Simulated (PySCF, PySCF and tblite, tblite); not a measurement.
# C6H9F2N: a path driven as pyramidal inversion, and NMR exchange, part 2 of 2

PySCF and tblite. Atoms count from 0. The steps go on from the part before.

## Step 9: Kinetics and line shapes

Job settings and geometry (Å):

```
{"job": {"smiles": "FC1=CCC(F)CNC1", "charge": 0, "mult": 1, "motion": "inversion", "what": "nitrogen in a ring", "atoms": [7], "drives": [{"terms": [["t", [15, 6, 8, 7], 0.3333333333333333], ["t", [6, 8, 15, 7], 0.3333333333333333], ["t", [8, 15, 6, 7], 0.3333333333333333]], "neg": true, "n": 8}], "study": "path", "level": {"kind": "nmr", "xc": "PBE0", "basis": "pcSseg-1", "solvent": "tetrahydrofuran"}, "fields": [600, 800, 900], "first": 3, "seed": 77, "kind": "path"}, "charge": 0, "multiplicity": 1}
F      2.092401     2.175860     0.139185
C      1.118828     1.269867    -0.135949
C     -0.145151     1.660554    -0.090327
C     -1.300038     0.750937    -0.376051
C     -1.303006    -0.491382     0.516612
F     -2.547101    -1.091508     0.417930
C     -0.247649    -1.543106     0.134095
N      1.123619    -1.174011     0.383802
C      1.649537    -0.105680    -0.442472
H     -0.364231     2.686306     0.164695
H     -1.278585     0.428391    -1.421609
H     -2.236093     1.285761    -0.211178
H     -1.192782    -0.204701     1.571980
H     -0.350714    -1.777007    -0.929660
H     -0.460362    -2.454540     0.700996
H      1.265484    -0.964367     1.366730
H      2.735382    -0.086988    -0.314389
H      1.431704    -0.358067    -1.486046
```

The log of the run:

```text
stationary points (kcal/mol above the start)
  n  kind          group   xTB      DFT    lowest mode
  0  minimum      C1       0.00     0.00      89.7
  1  saddle       C1       5.72     4.79    -617.7
  2  minimum      C1       2.39     0.98      84.3

GFN2-xTB energies: T/K, barrier G, reaction G (kcal/mol), k forward, k back (1/s)
 150.00     4.64     2.23   5.47e+05   9.65e+08
 200.00     4.63     2.23    3.6e+07   9.76e+09
 250.00     4.63     2.23   4.64e+08    4.1e+10
 298.15     4.64     2.23   2.48e+09   1.06e+11
 350.00     4.65     2.23   9.17e+09   2.25e+11
 400.00     4.66     2.23   2.37e+10   3.91e+11
 500.00     4.71     2.24   9.07e+10    8.6e+11

PBE0/pcSseg-1 + D3(BJ), IEF-PCM tetrahydrofuran energies: T/K, barrier G, reaction G (kcal/mol), k forward, k back (1/s)
 150.00     3.71     0.82   1.24e+07   1.92e+08
 200.00     3.70     0.82   3.73e+08   2.91e+09
 250.00     3.70     0.82   3.02e+09   1.56e+10
 298.15     3.71     0.81   1.19e+10   4.72e+10
 350.00     3.72     0.82   3.49e+10   1.13e+11
 400.00     3.73     0.82   7.63e+10   2.13e+11
 500.00     3.78     0.82   2.31e+11    5.3e+11
```

Barriers by level (kcal/mol; entropies in cal/(mol K)). Zero-point and thermal terms come from xTB in every row. ΔG‡ leaves symmetry out; the rate counts one path; effective ΔG‡, where given, is the barrier that would give that rate by Eyring's equation alone:

| level | ΔE‡ | with zero-point | ΔH‡ | ΔS‡ | ΔG‡ (298 K) | ΔE of reaction | k at 298 K (1/s) | effective ΔG‡ |
| --- | --- | --- | --- | --- | --- | --- | --- | --- |
| GFN2-xTB | 5.72 | 4.65 | 4.61 | -0.1 | 4.64 | 2.39 | 2.5e+09 | 4.64 |
| PBE0/pcSseg-1 + D3(BJ), IEF-PCM tetrahydrofuran | 4.79 | 3.72 | 3.68 | -0.1 | 3.71 | 0.98 | 1.2e+10 | 3.71 |

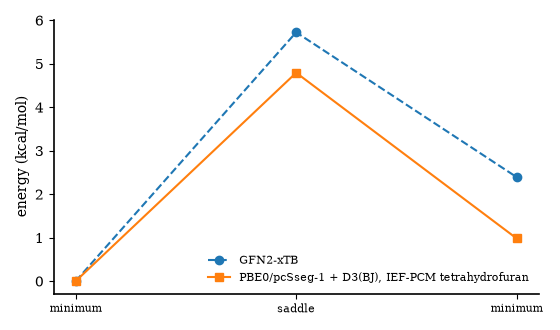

The xTB stationary points, at both levels.

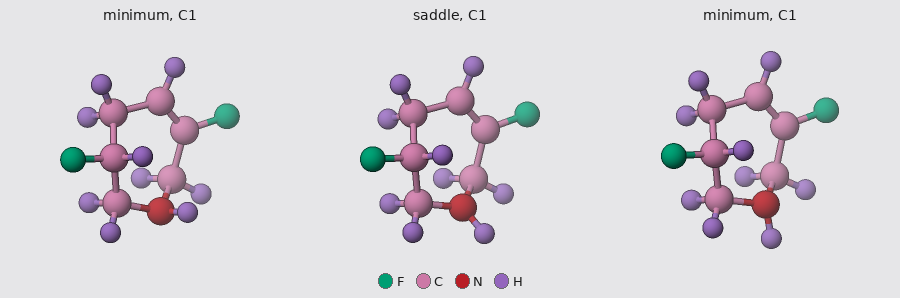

The stationary points in order.

Sites that the driver pairs across this motion, and where their lines would merge (no couplings; faster rotations or exchange between molecules can average them sooner):

| nucleus | sites: shielding (ppm) | proton frequency (MHz) | spread (Hz) | coalescence (K) | lines at 298 K |
| --- | --- | --- | --- | --- | --- |
| 19F | F5: 380.0; F5 (end): 376.9 | 900 | 2596 | not given | – |
| 13C | C1: 5.4; C1 (end): 8.7 | 900 | 758 | not given | – |
| 15N | N7: 213.3; N7 (end): 221.3 | 900 | 732 | not given | – |
| 19F | F0: 265.1; F0 (end): 264.4 | 900 | 622 | not given | – |
| 1H | H15: 30.73; H15 (end): 30.18 | 900 | 500 | not given | – |
| 13C | C6: 125.4; C6 (end): 123.5 | 900 | 423 | not given | – |
| 13C | C4: 94.0; C4 (end): 92.6 | 900 | 313 | not given | – |
| 13C | C8: 133.6; C8 (end): 132.2 | 900 | 312 | not given | – |

A dash: the driver gave no coalescence for this row (it judged the minor form too scarce).

Rows that set an atom against itself at the end compare its shielding in the two forms.

## Step 10: Shieldings, start: PBE0/STO-3G in tetrahydrofuran

Job settings and geometry (Å):

```
{"job": {"kind": "nmr", "xc": "PBE0", "basis": "STO-3G", "solvent": "tetrahydrofuran", "pop": false}, "charge": 0, "multiplicity": 1}
F      2.092401     2.175860     0.139185
C      1.118828     1.269867    -0.135949
C     -0.145151     1.660554    -0.090327
C     -1.300038     0.750937    -0.376051
C     -1.303006    -0.491382     0.516612
F     -2.547101    -1.091508     0.417930
C     -0.247649    -1.543106     0.134095
N      1.123619    -1.174011     0.383802
C      1.649537    -0.105680    -0.442472
H     -0.364231     2.686306     0.164695
H     -1.278585     0.428391    -1.421609
H     -2.236093     1.285761    -0.211178
H     -1.192782    -0.204701     1.571980
H     -0.350714    -1.777007    -0.929660
H     -0.460362    -2.454540     0.700996
H      1.265484    -0.964367     1.366730
H      2.735382    -0.086988    -0.314389
H      1.431704    -0.358067    -1.486046
```

The log of the run:

```text
coarse grid: 15336 points
cycle   1  E = -481.4993877377  dE =  1.498e+00  |g| = 5.283e-01  |ddm| = 5.556e+00
cycle   2  E = -481.5042435955  dE = -4.856e-03  |g| = 5.724e-01  |ddm| = 1.447e+00
cycle   3  E = -481.5996673644  dE = -9.542e-02  |g| = 5.033e-02  |ddm| = 7.267e-01
cycle   4  E = -481.6002580074  dE = -5.906e-04  |g| = 3.043e-02  |ddm| = 1.078e-01
cycle   5  E = -481.6005391043  dE = -2.811e-04  |g| = 5.243e-03  |ddm| = 4.526e-02
cycle   6  E = -481.6005482087  dE = -9.104e-06  |g| = 1.544e-03  |ddm| = 9.958e-03
final grid: 149800 points
cycle   7  E = -481.5536107319  dE = -1.260e-05  |g| = 4.636e-03  |ddm| = 1.652e-02
cycle   8  E = -481.5536111699  dE = -4.380e-07  |g| = 4.558e-03  |ddm| = 1.205e-02
cycle   9  E = -481.5536174588  dE = -6.289e-06  |g| = 6.310e-04  |ddm| = 6.088e-03
cycle  10  E = -481.5536175740  dE = -1.153e-07  |g| = 1.043e-04  |ddm| = 8.982e-04
cycle  11  E = -481.5536175779  dE = -3.892e-09  |g| = 3.526e-05  |ddm| = 2.182e-04
cycle  12  E = -481.5536175783  dE = -4.114e-10  |g| = 6.655e-06  |ddm| = 5.483e-05
converged SCF energy = -481.5536175783

GIAO shielding tensors (ppm)
atom      isotropic    diamagn.    paramagn.     s11        s22        s33       span
  0 F      297.114     452.898    -155.784    212.671    239.446    439.226    226.554
  1 C      106.018     257.432    -151.414     43.145    117.766    157.142    113.997
  2 C      142.198     252.657    -110.459     61.648    154.193    210.753    149.105
  3 C      206.815     244.508     -37.693    195.696    205.838    218.912     23.216
  4 C      172.448     247.925     -75.477    151.723    157.116    208.505     56.782
  5 F      429.870     452.837     -22.967    406.287    428.896    454.427     48.141
  6 C      189.049     244.228     -55.179    169.381    188.380    209.387     40.006
  7 N      284.736     305.661     -20.925    261.832    274.951    317.424     55.592
  8 C      191.119     244.090     -52.971    171.042    189.526    212.787     41.745
  9 H       28.061      30.856      -2.796     24.152     28.378     31.652      7.501
 10 H       31.411      32.200      -0.790     27.769     28.506     37.958     10.189
 11 H       31.176      30.261       0.915     24.945     28.841     39.744     14.799
 12 H       31.194      32.086      -0.892     27.979     29.084     36.520      8.541
 13 H       31.087      32.048      -0.961     26.731     29.247     37.282     10.551
 14 H       30.628      29.872       0.756     24.288     28.818     38.777     14.489
 15 H       33.515      31.528       1.987     24.338     31.398     44.810     20.473
 16 H       30.481      29.468       1.014     24.456     28.251     38.738     14.282
 17 H       30.747      31.544      -0.797     26.955     28.012     37.275     10.321
```

It took 6 s on 1 thread of Arm Neoverse V2, shared host; peak memory 0.51 GiB.

In short: HOMO -3.53 eV, LUMO 3.74 eV; dipole 0.58 D.

The input is unsound on purpose (minimal basis), so these values are not to be used.

## Step 11: Single-point energy, saddle of leg 1: PBE0/STO-3G in tetrahydrofuran

Job settings and geometry (Å):

```
{"job": {"kind": "sp", "xc": "PBE0", "basis": "STO-3G", "solvent": "tetrahydrofuran", "pop": false}, "charge": 0, "multiplicity": 1}
F      2.063251     2.241193     0.118790
C      1.103863     1.314421    -0.133774
C     -0.166268     1.684477    -0.114745
C     -1.306595     0.755270    -0.399503
C     -1.336046    -0.464325     0.523882
F     -2.578187    -1.065975     0.404652
C     -0.265489    -1.519562     0.187449
N      1.051966    -1.050992     0.462887
C      1.646571    -0.069841    -0.393287
H     -0.405105     2.713534     0.108104
H     -1.254043     0.402880    -1.434325
H     -2.249521     1.289608    -0.277039
H     -1.246631    -0.155510     1.572633
H     -0.375021    -1.784440    -0.877007
H     -0.470578    -2.412905     0.780259
H      1.607968    -1.502452     1.158130
H      2.726355    -0.048577    -0.238077
H      1.453508    -0.326806    -1.449031
```

The log of the run:

```text
coarse grid: 15336 points
cycle   1  E = -481.4855789260  dE =  1.544e+00  |g| = 5.319e-01  |ddm| = 5.580e+00
cycle   2  E = -481.4964647074  dE = -1.089e-02  |g| = 5.532e-01  |ddm| = 1.431e+00
cycle   3  E = -481.5853054941  dE = -8.884e-02  |g| = 5.897e-02  |ddm| = 7.117e-01
cycle   4  E = -481.5861921663  dE = -8.867e-04  |g| = 3.011e-02  |ddm| = 1.165e-01
cycle   5  E = -481.5864662179  dE = -2.741e-04  |g| = 5.604e-03  |ddm| = 4.530e-02
cycle   6  E = -481.5864763853  dE = -1.017e-05  |g| = 1.622e-03  |ddm| = 1.045e-02
cycle   7  E = -481.5864773069  dE = -9.216e-07  |g| = 1.468e-04  |ddm| = 2.476e-03
final grid: 149800 points
cycle   8  E = -481.5402969303  dE = -1.229e-05  |g| = 4.861e-03  |ddm| = 1.644e-02
cycle   9  E = -481.5402979952  dE = -1.065e-06  |g| = 4.552e-03  |ddm| = 1.282e-02
cycle  10  E = -481.5403045907  dE = -6.595e-06  |g| = 2.376e-04  |ddm| = 6.189e-03
cycle  11  E = -481.5403046097  dE = -1.907e-08  |g| = 5.048e-05  |ddm| = 4.110e-04
cycle  12  E = -481.5403046106  dE = -8.323e-10  |g| = 1.110e-05  |ddm| = 8.667e-05
converged SCF energy = -481.5403046106
```

Run time: 3.3 s. Hardware: 1 thread of Arm Neoverse V2, shared host; peak memory 0.51 GiB.

Key values: HOMO -3.12 eV, LUMO 3.94 eV; dipole 1.48 D.

The input is unsound on purpose (minimal basis), so these values are not to be used.

## Step 12: Shieldings, end: PBE0/STO-3G in tetrahydrofuran

Job settings and geometry (Å):

```
{"job": {"kind": "nmr", "xc": "PBE0", "basis": "STO-3G", "solvent": "tetrahydrofuran", "pop": false}, "charge": 0, "multiplicity": 1}
F      2.024751     2.255930     0.130959
C      1.073965     1.318079    -0.107559
C     -0.191861     1.697625    -0.163191
C     -1.325193     0.758381    -0.430044
C     -1.331454    -0.429942     0.531197
F     -2.567156    -1.049672     0.440936
C     -0.263972    -1.485109     0.235167
N      1.051217    -1.019414     0.619721
C      1.638997    -0.059486    -0.300393
H     -0.428147     2.738522    -0.003095
H     -1.272154     0.379524    -1.455825
H     -2.273147     1.285772    -0.318740
H     -1.234714    -0.086863     1.567825
H     -0.325692    -1.759198    -0.833486
H     -0.504627    -2.370857     0.828010
H      1.673975    -1.813256     0.715370
H      2.712028    -0.005382    -0.106269
H      1.490498    -0.357526    -1.356150
```

The log of the run:

```text
coarse grid: 15336 points
cycle   1  E = -481.4969814073  dE =  1.505e+00  |g| = 5.216e-01  |ddm| = 5.558e+00
cycle   2  E = -481.5089714377  dE = -1.199e-02  |g| = 5.445e-01  |ddm| = 1.415e+00
cycle   3  E = -481.5955630216  dE = -8.659e-02  |g| = 5.601e-02  |ddm| = 6.929e-01
cycle   4  E = -481.5963579374  dE = -7.949e-04  |g| = 2.936e-02  |ddm| = 1.123e-01
cycle   5  E = -481.5966163832  dE = -2.584e-04  |g| = 5.992e-03  |ddm| = 4.458e-02
cycle   6  E = -481.5966281156  dE = -1.173e-05  |g| = 1.605e-03  |ddm| = 1.095e-02
cycle   7  E = -481.5966290165  dE = -9.009e-07  |g| = 1.568e-04  |ddm| = 2.474e-03
final grid: 149800 points
cycle   8  E = -481.5503630691  dE = -1.246e-05  |g| = 4.859e-03  |ddm| = 1.660e-02
cycle   9  E = -481.5503639683  dE = -8.992e-07  |g| = 4.607e-03  |ddm| = 1.281e-02
cycle  10  E = -481.5503707107  dE = -6.742e-06  |g| = 2.283e-04  |ddm| = 6.231e-03
cycle  11  E = -481.5503707286  dE = -1.791e-08  |g| = 5.343e-05  |ddm| = 4.073e-04
cycle  12  E = -481.5503707295  dE = -8.649e-10  |g| = 1.827e-05  |ddm| = 9.430e-05
converged SCF energy = -481.5503707295

GIAO shielding tensors (ppm)
atom      isotropic    diamagn.    paramagn.     s11        s22        s33       span
  0 F      297.862     452.511    -154.649    213.591    242.746    437.248    223.657
  1 C      107.740     256.538    -148.798     45.487    121.653    156.080    110.593
  2 C      142.802     252.103    -109.301     63.432    154.675    210.300    146.868
  3 C      206.810     244.207     -37.397    196.362    205.142    218.926     22.564
  4 C      170.762     247.281     -76.520    148.680    155.905    207.700     59.020
  5 F      426.526     452.718     -26.192    399.362    425.638    454.580     55.218
  6 C      187.119     244.777     -57.658    169.128    181.818    210.411     41.283
  7 N      288.580     306.478     -17.898    260.643    288.249    316.849     56.205
  8 C      189.348     244.328     -54.981    171.917    183.192    212.934     41.017
  9 H       28.007      30.462      -2.454     23.894     28.316     31.812      7.917
 10 H       31.471      32.047      -0.576     27.749     28.773     37.892     10.142
 11 H       31.137      29.994       1.143     24.781     28.798     39.830     15.049
 12 H       30.673      31.283      -0.610     27.661     28.387     35.971      8.310
 13 H       31.319      32.268      -0.949     27.356     29.657     36.944      9.589
 14 H       30.646      30.193       0.454     24.486     29.193     38.259     13.774
 15 H       32.869      30.519       2.349     21.533     30.604     46.469     24.936
 16 H       30.490      29.789       0.701     24.471     28.664     38.335     13.864
 17 H       30.923      31.616      -0.693     27.762     28.119     36.889      9.128
```

It took 5.8 s on 1 thread of Arm Neoverse V2, shared host; peak memory 0.51 GiB.

This run: HOMO -3.83 eV, LUMO 3.82 eV; dipole 1.91 D.

The input is unsound on purpose (minimal basis), so these values are not to be used.

## Step 13: Second level: PBE0/STO-3G + D3(BJ), IEF-PCM tetrahydrofuran

Job settings and geometry (Å):

```
{"job": {"smiles": "FC1=CCC(F)CNC1", "charge": 0, "mult": 1, "motion": "inversion", "what": "nitrogen in a ring", "atoms": [7], "drives": [{"terms": [["t", [15, 6, 8, 7], 0.3333333333333333], ["t", [6, 8, 15, 7], 0.3333333333333333], ["t", [8, 15, 6, 7], 0.3333333333333333]], "neg": true, "n": 8}], "study": "path", "level": {"kind": "nmr", "xc": "PBE0", "basis": "STO-3G", "solvent": "tetrahydrofuran", "bad": "minimal basis"}, "fields": [600, 800, 900], "first": 3, "seed": 77, "kind": "pathvar"}, "charge": 0, "multiplicity": 1}
F      2.092401     2.175860     0.139185
C      1.118828     1.269867    -0.135949
C     -0.145151     1.660554    -0.090327
C     -1.300038     0.750937    -0.376051
C     -1.303006    -0.491382     0.516612
F     -2.547101    -1.091508     0.417930
C     -0.247649    -1.543106     0.134095
N      1.123619    -1.174011     0.383802
C      1.649537    -0.105680    -0.442472
H     -0.364231     2.686306     0.164695
H     -1.278585     0.428391    -1.421609
H     -2.236093     1.285761    -0.211178
H     -1.192782    -0.204701     1.571980
H     -0.350714    -1.777007    -0.929660
H     -0.460362    -2.454540     0.700996
H      1.265484    -0.964367     1.366730
H      2.735382    -0.086988    -0.314389
H      1.431704    -0.358067    -1.486046
```

The log of the run:

```text
stationary points (kcal/mol above the start)
  n  kind          group   xTB      DFT    lowest mode
  0  minimum      C1       0.00     0.00      89.7
  1  saddle       C1       5.72     8.45    -617.7
  2  minimum      C1       2.39     2.13      84.3

GFN2-xTB energies: T/K, barrier G, reaction G (kcal/mol), k forward, k back (1/s)
 150.00     4.64     2.23   5.47e+05   9.65e+08
 200.00     4.63     2.23    3.6e+07   9.76e+09
 250.00     4.63     2.23   4.64e+08    4.1e+10
 298.15     4.64     2.23   2.48e+09   1.06e+11
 350.00     4.65     2.23   9.17e+09   2.25e+11
 400.00     4.66     2.23   2.37e+10   3.91e+11
 500.00     4.71     2.24   9.07e+10    8.6e+11

PBE0/pcSseg-1 + D3(BJ), IEF-PCM tetrahydrofuran energies: T/K, barrier G, reaction G (kcal/mol), k forward, k back (1/s)
 150.00     3.71     0.82   1.24e+07   1.92e+08
 200.00     3.70     0.82   3.73e+08   2.91e+09
 250.00     3.70     0.82   3.02e+09   1.56e+10
 298.15     3.71     0.81   1.19e+10   4.72e+10
 350.00     3.72     0.82   3.49e+10   1.13e+11
 400.00     3.73     0.82   7.63e+10   2.13e+11
 500.00     3.78     0.82   2.31e+11    5.3e+11

PBE0/STO-3G + D3(BJ), IEF-PCM tetrahydrofuran energies: T/K, barrier G, reaction G (kcal/mol), k forward, k back (1/s)
 150.00     7.36     1.96         59   4.26e+04
 200.00     7.36     1.96   3.81e+04   5.29e+06
 250.00     7.36     1.96   1.93e+06   9.99e+07
 298.15     7.36     1.96   2.51e+07   6.85e+08
 350.00     7.37     1.96   1.83e+08   3.06e+09
 400.00     7.38     1.96    7.7e+08   9.09e+09
 500.00     7.44     1.97   5.85e+09   4.25e+10
```

This level is unsound on purpose: minimal basis. Its values are not to be used.

Barriers by level (kcal/mol; entropies in cal/(mol K)). Zero-point and thermal terms come from xTB in every row. ΔG‡ leaves symmetry out; the rate counts one path; effective ΔG‡, where given, is the barrier that would give that rate by Eyring's equation alone:

| level | ΔE‡ | with zero-point | ΔH‡ | ΔS‡ | ΔG‡ (298 K) | ΔE of reaction | k at 298 K (1/s) | effective ΔG‡ |
| --- | --- | --- | --- | --- | --- | --- | --- | --- |
| GFN2-xTB | 5.72 | 4.65 | 4.61 | -0.1 | 4.64 | 2.39 | 2.5e+09 | 4.64 |
| PBE0/pcSseg-1 + D3(BJ), IEF-PCM tetrahydrofuran | 4.79 | 3.72 | 3.68 | -0.1 | 3.71 | 0.98 | 1.2e+10 | 3.71 |
| PBE0/STO-3G + D3(BJ), IEF-PCM tetrahydrofuran | 8.45 | 7.37 | 7.34 | -0.1 | 7.36 | 2.13 | 2.5e+07 | 7.36 |

## Step 14: What came out

The summary covers parts 1 to 2.

| quantity | value |
| --- | --- |
| barrier (PBE0/pcSseg-1 + D3(BJ), IEF-PCM tetrahydrofuran) | ΔE‡ 4.8, ΔG‡(298 K) 3.7 kcal/mol |
| barrier (GFN2-xTB) | ΔE‡ 5.7 kcal/mol |
| rate at 298 K | 1.2e+10 s⁻¹ |
| end of the path | 1.0 kcal/mol from the start |

In words: The barrier is 4.8 kcal/mol at the DFT level (xTB: 5.7); with thermal terms and the count of paths the DFT value gives a rate of 1.2e+10 s⁻¹ at 298 K. An error of 1.4 kcal/mol changes that rate tenfold.
